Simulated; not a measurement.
WH2OBrF5: several calculations on one system

**1. Relaxation**

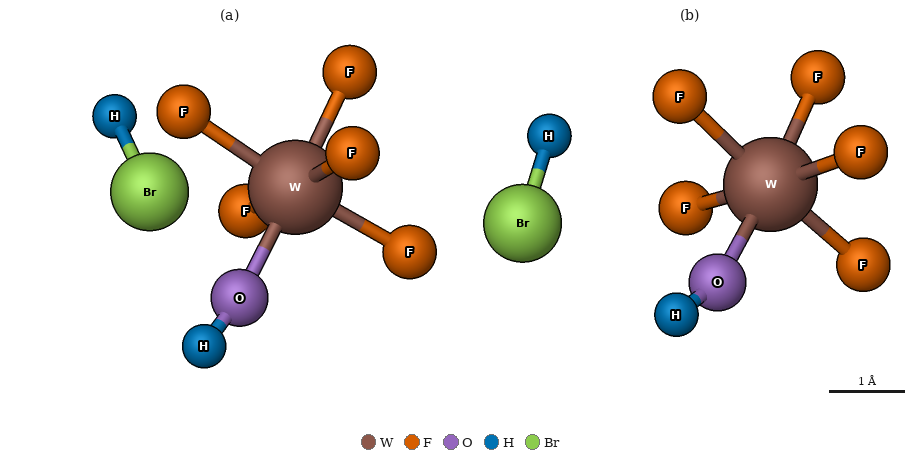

The structure of WH2OBrF5 before (left) and after (right) a relaxation, at one scale.

A ball-and-stick model, seen from a free direction.

The run was meant to prepare an end point of a later path (reaction) calculation, from a guessed geometry; whether the relaxed structure still is that end point isn't judged here.

Level of theory: RHF/def2-SVP. Settings: no spin polarisation; force threshold 0.03 eV/Å; at most 50 steps.

Summarise the run.

The Br atom moves most after the best rigid fit: 1.25 Å. Largest moves by element: Br 1.25 Å, F 0.75 Å, H 0.60 Å, O 0.40 Å, W 0.22 Å. Near-neighbour distances that change, for instance: Br–H 1.486 → 1.411 Å, O–W 1.792 → 1.798 Å, F–W 1.830 → 1.835 Å. Bond angles that change, for instance: W–O–H 167.0° → 159.6°, F–W–O 92.5° → 89.3°, O–W–F 178.5° → 175.4°. The energy falls by 0.354 eV in 15 geometry steps. Largest force component: 1.5 eV/Å at the start, 0.021 eV/Å at the end. Cost: 76 s on 4 threads of Arm Neoverse N1, with other jobs on the host, peak memory 0.53 GiB.

Limits of the set-up: Hartree-Fock leaves out electron correlation.

**2. Relaxation**

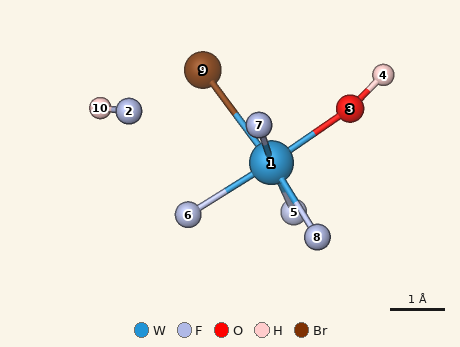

This is the input geometry for a relaxation of WH2OBrF5. The picture is a ball-and-stick view, seen at a tilt.

The run was meant to prepare an end point of a later path (reaction) calculation, from a guessed geometry; whether the relaxed structure still is that end point isn't judged here.

All numbers below come from RHF/def2-SVP.

Input
```yaml
crystal:
  periodic: [false, false, false]
  atoms:
    - { symbol: W, position_ang: [0.392273, 0.173993, -0.211281] }
    - { symbol: F, position_ang: [-0.377591, -0.243307, 2.734346] }
    - { symbol: O, position_ang: [1.953294, -0.295512, -0.963429] }
    - { symbol: H, position_ang: [2.862017, -0.314601, -1.221871] }
    - { symbol: F, position_ang: [0.329934, 1.639057, -1.325535] }
    - { symbol: F, position_ang: [-1.101321, 0.866661, 0.591688] }
    - { symbol: F, position_ang: [0.30754, -1.42133, 0.660823] }
    - { symbol: F, position_ang: [-0.678922, -0.615399, -1.480147] }
    - { symbol: Br, position_ang: [1.740013, 1.521188, 1.48582] }
    - { symbol: H, position_ang: [-0.313036, 0.599049, 3.069986] }
basis:
  gaussian: { orbitals: def2-SVP }
hamiltonian:
  xc: hf
relax:
  f_tol: 0.03
  max_steps: 50
```

Command:
```bash
dft run input.yaml --threads 4 --pin off --max-ram 5120MiB --backend cpu --events-out ev --progress --plain --runs-dir out
```

Question: Where does the relaxation end?

Answer: F2 moves most after the best rigid fit: 1.91 Å. Largest moves by element: F 1.91 Å, H 1.16 Å, Br 0.86 Å, O 0.60 Å, W 0.43 Å. Near-neighbour distances that change, for instance: W1–F2 3.073 → 4.647 Å, W1–Br9 2.552 → 2.461 Å, W1–F6 1.832 → 1.863 Å, W1–F7 1.820 → 1.833 Å. Among the angles between lasting bonds that change: W1–O3–H4 163.0° → 177.0°, F7–W1–Br9 99.7° → 91.6°, F6–W1–F7 94.8° → 87.2°. The energy falls by 0.419 eV in 28 accepted moves (35 points after the start). Largest force component: 0.86 eV/Å at the start, 0.027 eV/Å at the end. The line search rejected the trial steps at points 4, 11, 14, 17, 23, 24, 27 of the run, counted from 0. The forces were under the threshold at step 25 (counted from 0), but the run went on from there. The run took 2.9 min on 4 threads of Arm Neoverse N1, on a shared host, peak memory 0.54 GiB.

The structure at the end:

```xyz
10

W     0.8165    0.0969   -0.2027
F    -1.8423    0.6663    3.5657
O     1.9878   -0.1310   -1.5351
H     2.6446   -0.2395   -2.2091
F     0.2712    1.7252   -0.8442
F    -0.4172    0.3215    1.1751
F     1.1676   -1.5592    0.5007
F    -0.5683   -0.6662   -1.1463
Br    2.4849    1.1519    1.2667
H    -1.4306    0.5438    2.7696
```

The end point in the same view:

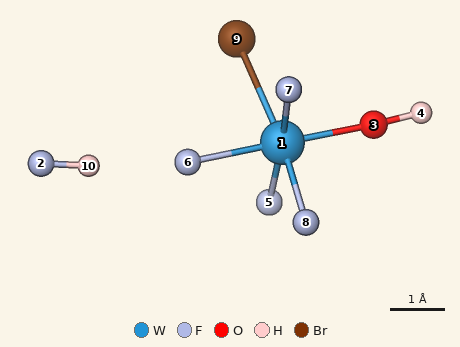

Limits of the set-up: the start holds two separate molecules, 2.5 Å apart at their closest, whose relative position is a soft coordinate and is computed without a dispersion correction; Hartree-Fock leaves out electron correlation.

**3. Path**

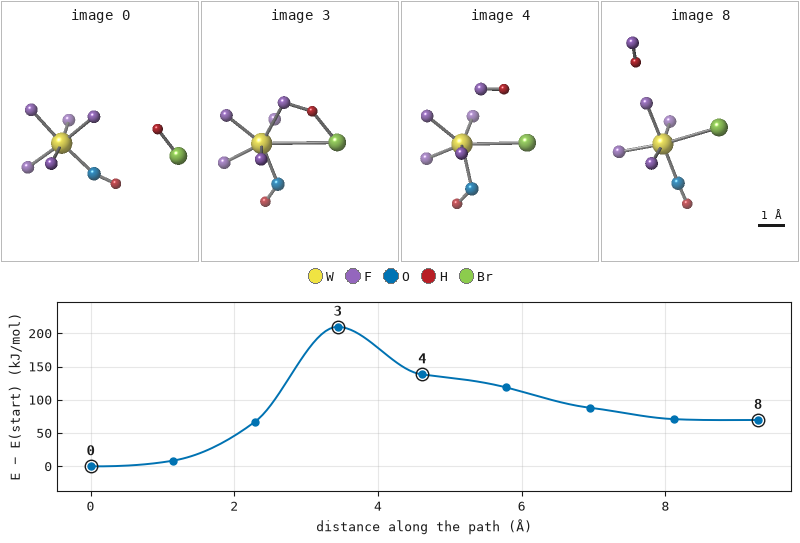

A nudged-elastic-band calculation for WH$_{2}$OBrF$_{5}$, made up at the start of WHOF5 and HBr. Images are numbered from 0 (start) to 8 (end). A ball-and-stick model, seen at a tilt.

These are results of an electronic-structure code, RHF/def2-SVP, not measurements. Set-up: 7 movable images; climbing image; force threshold 0.05 eV/Å; iteration limit 60; starting path through a guess of the saddle point.

### Read off the barrier and say what moves.

The highest point, image 3, lies 209.8 kJ/mol above the start and 140.1 kJ/mol above the end; the end is at +69.7 kJ/mol relative to the start. Breaking: Br–H (1.41 → 4.24 Å), F–W (1.85 → 4.65 Å). Forming: F–H (2.57 → 0.90 Å), Br–W (4.67 → 2.46 Å). The band converged in 31 iterations. The largest component of the band force went from 30 to 0.04 eV/Å. The climbing image converged on the top of the path. Its vibrational analysis gives one imaginary mode (1276i cm⁻¹), as a transition state must have.

Limits of the set-up: the start holds two separate molecules, 2.6 Å apart at their closest, whose relative position is a soft coordinate and is computed without a dispersion correction; Hartree-Fock leaves out electron correlation.
